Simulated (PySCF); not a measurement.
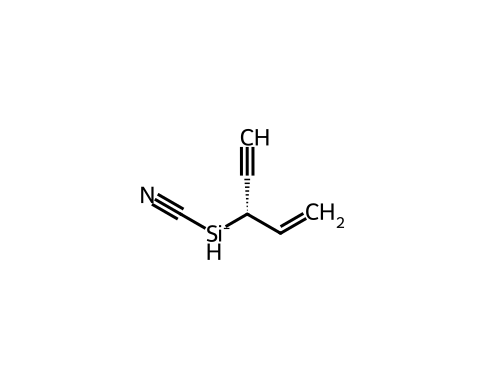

State: charge −1, singlet. Computed geometry: GFN2-xTB optimisation. No frequency run is at hand to confirm it as a minimum. Method: CAM-B3LYP/def2-SVPD, gas phase (PySCF 2.14.0).

What does the calculation give?

The species is C₆H₆NSi⁻ (`C#C[C@H](C=C)[SiH-]C#N`).
- HOMO energy (Kohn–Sham orbital): −1.90 eV
- mean static polarisability: 125.4 bohr³

The geometry is semi-empirical. Around Si such bond lengths and angles can be off by a tenth of an ångström or more and by several degrees, and values that hang on the shape move with them.

The TDDFT CAM-B3LYP/def2-SVPD run behind this (14 atoms in its input) took 41 s on one thread of Arm Neoverse V1, with a peak memory of 0.98 GiB. The host was shared, so the time is rough.
